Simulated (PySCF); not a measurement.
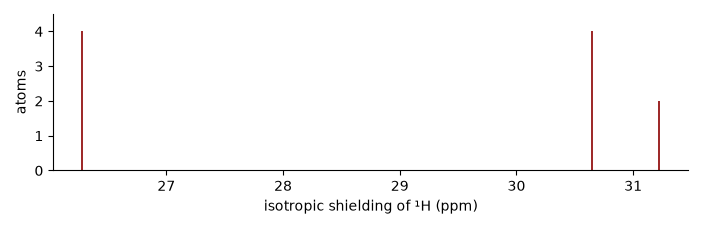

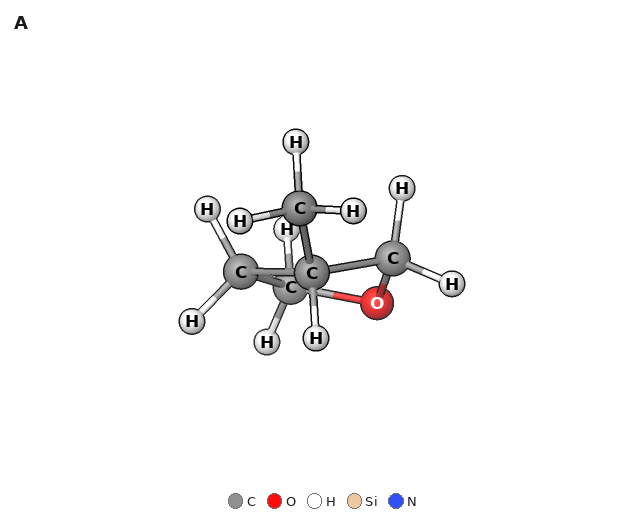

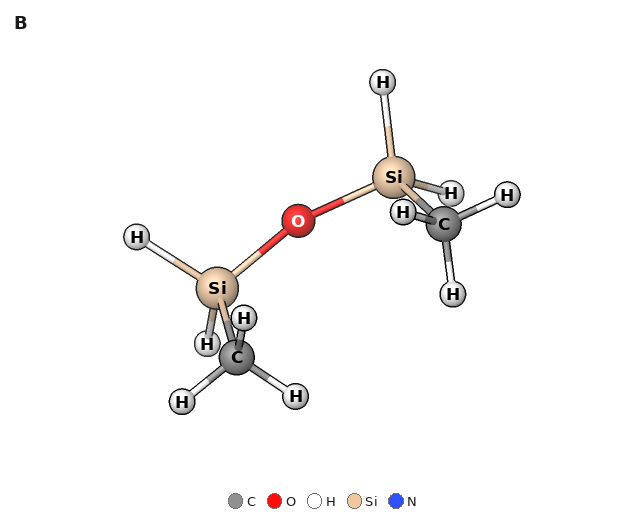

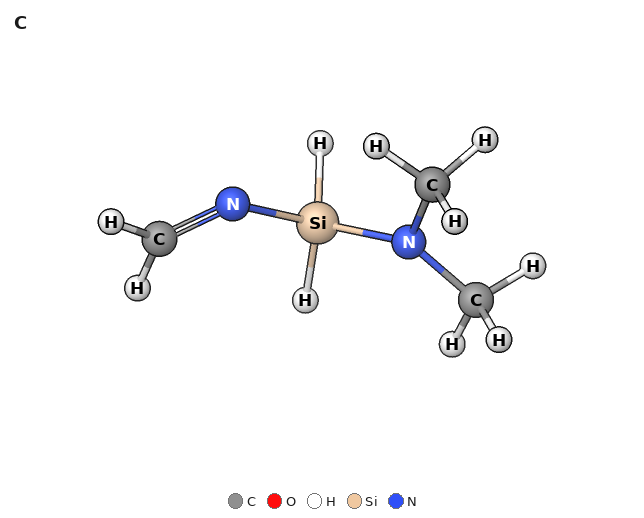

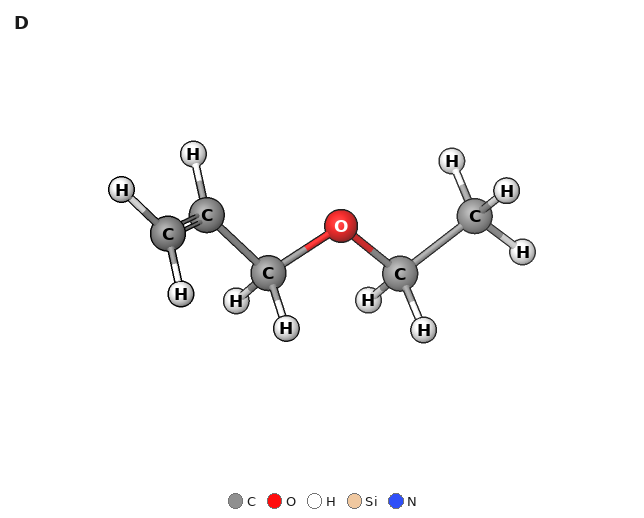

The sticks are computed shieldings of one of the molecules, for one fixed geometry (PBE0-D3(BJ)/def2-SVP) without averaging over rotations. Low shielding means a high chemical shift. Method: GIAO PBE0/pcSseg-1 NMR shielding, non-relativistic, IEF-PCM methanol (PySCF 2.14.0).

> Which molecule gives this pattern?

B, `C[SiH2]O[SiH2]C`. Its 10 H atoms give lines at 26.28 (4 atoms), 30.65 (4 atoms), 31.22 (2 atoms) ppm.

Time and hardware: 4 timed runs behind this (PBE0/pcSseg-1 NMR shielding; inputs of 15 to 16 atoms) needed 34 to 42 s of wall time each, on one thread (processor not recorded).
